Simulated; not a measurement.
**Run report: GeSiNH6ClOF2, nudged elastic band (part 1 of 2)**

GeSiNH6ClOF2, computed with RKS PBE/def2-SVP.

It belongs to a series of runs on one base structure; here: band between the two ends. Figures and captions count atoms from 1; the log counts them from 0 in places.

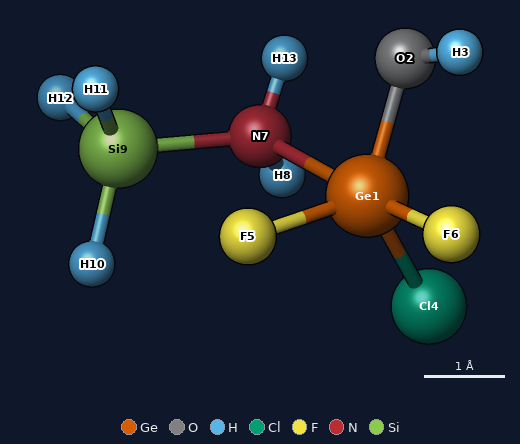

The starting structure (ball-and-stick view, seen at a tilt; atoms are numbered from 1 in the order of the input). Sticks mark near contacts.

### Summary

| quantity | value |
| --- | --- |
| outcome | converged |
| highest image above the start | 0.905 eV |
| highest image above the end | 0.624 eV |
| hardware | 4 threads of Arm Neoverse V2, 24 GiB of memory available, shared host |
| wall time | 6.4 min (CPU time 24 min) |
| peak memory | 0.24 GiB |

### Remarks

Whether the highest image is a saddle point, and of what order, was not checked.

### Input file
```yaml
crystal:
  periodic: [false, false, false]
  atoms:
    - { symbol: Ge, position_ang: [0.043164, 0.121277, 0.244416] }
    - { symbol: O, position_ang: [-0.203881, -0.019284, 2.017437] }
    - { symbol: H, position_ang: [-0.786127, -0.794649, 2.147301] }
    - { symbol: Cl, position_ang: [1.864201, -0.612036, -0.734203] }
    - { symbol: F, position_ang: [-0.870953, 1.327603, -0.682733] }
    - { symbol: F, position_ang: [-1.011312, -1.239078, -0.175487] }
    - { symbol: "N", position_ang: [1.200217, 1.85294, 0.884434] }
    - { symbol: H, position_ang: [2.168756, 1.649994, 0.592506] }
    - { symbol: Si, position_ang: [0.60682, 3.478053, 0.30004] }
    - { symbol: H, position_ang: [0.755339, 3.513246, -1.183968] }
    - { symbol: H, position_ang: [-0.78733, 3.662421, 0.797424] }
    - { symbol: H, position_ang: [1.503676, 4.515552, 0.919822] }
    - { symbol: H, position_ang: [1.160431, 1.75346, 1.911709] }
basis:
  gaussian: { orbitals: def2-SVP }
hamiltonian:
  xc: pbe
neb:
  order_check: false
  images: 7
  f_tol: 0.05
  max_iterations: 60
  final_atoms:
    - { symbol: Ge, position_ang: [-0.00371802, 0.62397203, 0.05761708] }
    - { symbol: O, position_ang: [0.81603953, -0.29447496, 2.19613733] }
    - { symbol: H, position_ang: [1.27600353, -1.08173445, 1.83711473] }
    - { symbol: Cl, position_ang: [1.22343601, -0.99097822, -0.73897982] }
    - { symbol: F, position_ang: [-0.73862658, 1.29220652, -1.39021699] }
    - { symbol: F, position_ang: [-1.41496838, -0.09857472, 0.83318713] }
    - { symbol: "N", position_ang: [0.71435838, 2.12015812, 0.75620225] }
    - { symbol: H, position_ang: [1.18475733, 1.97942557, 1.65361156] }
    - { symbol: Si, position_ang: [0.66077551, 3.71809697, -0.00457789] }
    - { symbol: H, position_ang: [1.29373515, 3.71093982, -1.36706835] }
    - { symbol: H, position_ang: [-0.74079124, 4.24738788, -0.12235461] }
    - { symbol: H, position_ang: [1.45276244, 4.60890573, 0.91262691] }
    - { symbol: H, position_ang: [-0.08076267, -0.62583129, 2.41539865] }
  initial_path:
    images:
      - { positions_ang: [[0.043164, 0.121277, 0.244416], [-0.203881, -0.019284, 2.017437], [-0.786127, -0.794649, 2.147301], [1.864201, -0.612036, -0.734203], [-0.870953, 1.327603, -0.682733], [-1.011312, -1.239078, -0.175487], [1.200217, 1.85294, 0.884434], [2.168756, 1.649994, 0.592506], [0.60682, 3.478053, 0.30004], [0.755339, 3.513246, -1.183968], [-0.78733, 3.662421, 0.797424], [1.503676, 4.515552, 0.919822], [1.160431, 1.75346, 1.911709]] }
      - { positions_ang: [[0.03619215, 0.09053291, 0.1814765], [-0.15933213, -0.01458237, 2.04114322], [-0.82475108, -0.66713793, 2.21845254], [1.92881565, -0.45787628, -0.72716672], [-0.84557798, 1.33728419, -0.65774984], [-0.94865229, -1.27317291, -0.27687778], [1.18891072, 1.82728448, 0.84100141], [2.12659745, 1.6407511, 0.77828673], [0.61576649, 3.4657844, 0.28226648], [0.58587844, 3.48458693, -1.16720273], [-0.68114534, 3.72675608, 0.88987205], [1.57807566, 4.4659157, 0.75227287], [1.04222327, 1.5833727, 1.88292326]] }
      - { positions_ang: [[0.0292203, 0.05978882, 0.118537], [-0.11478325, -0.00988073, 2.06484944], [-0.86337516, -0.53962687, 2.28960409], [1.9934303, -0.30371656, -0.72013044], [-0.82020296, 1.34696537, -0.63276667], [-0.88599258, -1.30726782, -0.37826856], [1.17760443, 1.80162897, 0.79756883], [2.0844389, 1.63150819, 0.96406747], [0.62471298, 3.4535158, 0.26449296], [0.41641788, 3.45592786, -1.15043747], [-0.57496069, 3.79109116, 0.9823201], [1.65247531, 4.4162794, 0.58472373], [0.92401553, 1.4132854, 1.85413752]] }
      - { positions_ang: [[0.02224845, 0.02904473, 0.0555975], [-0.07023438, -0.0051791, 2.08855566], [-0.90199924, -0.4121158, 2.36075563], [2.05804496, -0.14955683, -0.71309415], [-0.79482794, 1.35664656, -0.60778351], [-0.82333287, -1.34136273, -0.47965934], [1.16629815, 1.77597345, 0.75413624], [2.04228035, 1.62226529, 1.1498482], [0.63365947, 3.4412472, 0.24671945], [0.24695733, 3.42726879, -1.1336722], [-0.46877603, 3.85542624, 1.07476816], [1.72687497, 4.3666431, 0.4171746], [0.8058078, 1.24319811, 1.82535178]] }
      - { positions_ang: [[0.0152766, -0.00169935, -0.007342], [-0.0256855, -0.00047746, 2.11226188], [-0.94062331, -0.28460474, 2.43190717], [2.12265961, 0.00460289, -0.70605787], [-0.76945292, 1.36632774, -0.58280035], [-0.76067316, -1.37545764, -0.58105012], [1.15499186, 1.75031793, 0.71070365], [2.0001218, 1.61302239, 1.33562894], [0.64260596, 3.42897859, 0.22894593], [0.07749677, 3.39860972, -1.11690693], [-0.36259138, 3.91976133, 1.16721621], [1.80127462, 4.3170068, 0.24962547], [0.68760006, 1.07311081, 1.79656604]] }
      - { positions_ang: [[0.01052794, 0.15471849, 0.00889777], [0.18474576, -0.07397684, 2.13323074], [-0.3864666, -0.48388716, 2.28320906], [1.89785371, -0.24429239, -0.71428836], [-0.76174633, 1.34779744, -0.78465451], [-0.92424697, -1.05623691, -0.2274908], [1.04483349, 1.84277798, 0.7220783], [1.79628068, 1.70462318, 1.41512459], [0.64714835, 3.50125819, 0.17056497], [0.38155636, 3.47669225, -1.17944729], [-0.45714134, 4.00166797, 0.8448235], [1.71414658, 4.38998153, 0.41537583], [0.49550938, 0.64837528, 1.95127419]] }
      - { positions_ang: [[0.00577929, 0.31113634, 0.02513754], [0.39517701, -0.14747621, 2.1541996], [0.16769011, -0.68316959, 2.13451095], [1.67304781, -0.49318767, -0.72251885], [-0.75403975, 1.32926713, -0.98650867], [-1.08782077, -0.73701618, 0.12606851], [0.93467512, 1.93523803, 0.73345295], [1.59243956, 1.79622398, 1.49462025], [0.65169074, 3.57353778, 0.11218402], [0.68561596, 3.55477477, -1.24198764], [-0.55169131, 4.08357461, 0.5224308], [1.62701853, 4.46295627, 0.58112619], [0.3034187, 0.22363976, 2.10598235]] }
      - { positions_ang: [[0.00103064, 0.46755418, 0.04137731], [0.60560827, -0.22097559, 2.17516847], [0.72184682, -0.88245202, 1.98581284], [1.44824191, -0.74208294, -0.73074933], [-0.74633317, 1.31073683, -1.18836283], [-1.25139458, -0.41779545, 0.47962782], [0.82451675, 2.02769808, 0.7448276], [1.38859845, 1.88782477, 1.5741159], [0.65623313, 3.64581737, 0.05380307], [0.98967556, 3.6328573, -1.304528], [-0.64624127, 4.16548124, 0.2000381], [1.53989049, 4.535931, 0.74687655], [0.11132802, -0.20109577, 2.2606905]] }
      - { positions_ang: [[-0.00371802, 0.62397203, 0.05761708], [0.81603953, -0.29447496, 2.19613733], [1.27600353, -1.08173445, 1.83711473], [1.22343601, -0.99097822, -0.73897982], [-0.73862658, 1.29220652, -1.39021699], [-1.41496838, -0.09857472, 0.83318713], [0.71435838, 2.12015812, 0.75620225], [1.18475733, 1.97942557, 1.65361156], [0.66077551, 3.71809697, -0.00457789], [1.29373515, 3.71093982, -1.36706835], [-0.74079124, 4.24738788, -0.12235461], [1.45276244, 4.60890573, 0.91262691], [-0.08076267, -0.62583129, 2.41539865]] }
```

Launch command:
```bash
dft run input.yaml --threads 4 --pin off --max-ram 5120MiB --backend cpu --events-out ev --progress --plain --runs-dir out
```

### Output
```
Engine: dft, aarch64-unknown-linux-gnu
Functional definition: PBE
  parameter kappa = 0.804
  parameter beta = 0.06672455060314922
  exchange = pbe_x(kappa = kappa, mu = beta*pi^2/3)
  correlation = pbe_c(beta = beta)
1701 factors; their error is unknown
mean field evaluation 1: about -85930.9715 eV, gradient 8.7e1 eV
mean field evaluation 2: about -85880.7017 eV, gradient 1.8e2 eV
mean field evaluation 4: about -85943.7214 eV, gradient 1.6e1 eV
mean field evaluation 8: about -85944.1934 eV, gradient 1.5e-1 eV
mean field evaluation 16: about -85944.0766 eV, gradient 1.3e-3 eV
mean field -85944.07661410 eV, -3158.3865605806 hartree, gradient 7.0e-5 eV, S^2 0.000000; 0 other end points of the search recorded, 0 dependent functions left out
the calculation of the forces begins
reference -85944.07665396 eV, -3158.3865620456 hartree; 51, 51 occupied and 103, 103 virtual orbitals, 1701 factors
1701 factors; their error is unknown
mean field evaluation 32: about -85943.7950 eV, gradient 1.8e-2 eV
mean field -85943.79504279 eV, -3158.3762130258 hartree, gradient 3.6e-5 eV, S^2 0.000000; 0 other end points of the search recorded, 0 dependent functions left out
[... from here on the field's lines of each further geometry are left out, up to the last ...]
NEB iter   1: max|band force component| = 3.577e2 eV/Å  barrier→ = 68.1825 eV  barrier← = 67.9009 eV  Δτ_max = 0.2000 Å  (277 SCF iters)
NEB iter   2: max|band force component| = 8.346e1 eV/Å  barrier→ = 25.1157 eV  barrier← = 24.8342 eV  Δτ_max = 0.2000 Å  (241 SCF iters)
NEB iter   3: max|band force component| = 4.897e1 eV/Å  barrier→ = 12.4745 eV  barrier← = 12.1929 eV  Δτ_max = 0.2000 Å  (238 SCF iters)
NEB iter   4: max|band force component| = 2.308e1 eV/Å  barrier→ = 4.8776 eV  barrier← = 4.5960 eV  Δτ_max = 0.2000 Å  (233 SCF iters)
NEB iter   5: max|band force component| = 1.015e1 eV/Å  barrier→ = 1.8772 eV  barrier← = 1.5956 eV  Δτ_max = 0.2000 Å  (235 SCF iters)
NEB iter   6: max|band force component| = 9.964e0 eV/Å  barrier→ = 3.7739 eV  barrier← = 3.4923 eV  Δτ_max = 0.1021 Å  (223 SCF iters)
NEB iter   7: max|band force component| = 6.666e0 eV/Å  barrier→ = 1.6437 eV  barrier← = 1.3622 eV  Δτ_max = 0.1031 Å  (217 SCF iters)
NEB iter   8: max|band force component| = 5.703e0 eV/Å  barrier→ = 1.2765 eV  barrier← = 0.9949 eV  Δτ_max = 0.1032 Å  (217 SCF iters)
NEB iter   9: max|band force component| = 5.940e0 eV/Å  barrier→ = 1.1211 eV  barrier← = 0.8395 eV  Δτ_max = 0.1024 Å  (207 SCF iters)
NEB iter  10: max|band force component| = 1.440e0 eV/Å  barrier→ = 0.9287 eV  barrier← = 0.6472 eV  Δτ_max = 0.2000 Å  (210 SCF iters)
NEB iter  11: max|band force component| = 7.115e-1 eV/Å  barrier→ = 0.8896 eV  barrier← = 0.6080 eV  CI = image 3  Δτ_max = 0.2000 Å  (212 SCF iters)
NEB iter  12: max|band force component| = 4.784e-1 eV/Å  barrier→ = 1.0372 eV  barrier← = 0.7556 eV  CI = image 3  Δτ_max = 0.1471 Å  (220 SCF iters)
NEB iter  13: max|band force component| = 3.395e-1 eV/Å  barrier→ = 0.9975 eV  barrier← = 0.7160 eV  CI = image 3  Δτ_max = 0.0755 Å  (210 SCF iters)
NEB iter  14: max|band force component| = 2.439e-1 eV/Å  barrier→ = 0.9521 eV  barrier← = 0.6705 eV  CI = image 3  Δτ_max = 0.1596 Å  (208 SCF iters)
NEB iter  15: max|band force component| = 2.703e-1 eV/Å  barrier→ = 0.9348 eV  barrier← = 0.6532 eV  CI = image 3  Δτ_max = 0.0799 Å  (211 SCF iters)
NEB iter  16: max|band force component| = 1.494e-1 eV/Å  barrier→ = 0.9172 eV  barrier← = 0.6357 eV  CI = image 3  Δτ_max = 0.0800 Å  (208 SCF iters)
NEB iter  17: max|band force component| = 1.460e-1 eV/Å  barrier→ = 0.9092 eV  barrier← = 0.6276 eV  CI = image 3  Δτ_max = 0.0798 Å  (207 SCF iters)
NEB iter  18: max|band force component| = 1.222e-1 eV/Å  barrier→ = 0.9068 eV  barrier← = 0.6253 eV  CI = image 3  Δτ_max = 0.0531 Å  (214 SCF iters)
NEB iter  19: max|band force component| = 1.047e-1 eV/Å  barrier→ = 0.9059 eV  barrier← = 0.6244 eV  CI = image 3  Δτ_max = 0.0547 Å  (211 SCF iters)
NEB iter  20: max|band force component| = 7.437e-2 eV/Å  barrier→ = 0.9056 eV  barrier← = 0.6240 eV  CI = image 3  Δτ_max = 0.0198 Å  (213 SCF iters)
NEB iter  21: max|band force component| = 5.409e-2 eV/Å  barrier→ = 0.9053 eV  barrier← = 0.6238 eV  CI = image 3  Δτ_max = 0.0410 Å  (216 SCF iters)
NEB iter  22: max|band force component| = 7.040e-2 eV/Å  barrier→ = 0.9052 eV  barrier← = 0.6236 eV  CI = image 3  Δτ_max = 0.0181 Å  (203 SCF iters)
the calculation of the forces begins
reference -85943.75425439 eV, -3158.3747140800 hartree; 51, 51 occupied and 103, 103 virtual orbitals, 1701 factors
1701 factors; their error is unknown
mean field -85943.17157904 eV, -3158.3533011558 hartree, gradient 1.6e-5 eV, S^2 0.000000; 1 other end points of the search recorded, 0 dependent functions left out
the calculation of the forces begins
reference -85943.17161856 eV, -3158.3533026081 hartree; 51, 51 occupied and 103, 103 virtual orbitals, 1701 factors
NEB iter  23: max|band force component| = 2.519e-2 eV/Å  barrier→ = 0.9050 eV  barrier← = 0.6235 eV  CI = image 3  Δτ_max = 0.0000 Å  (406 SCF iters)
```
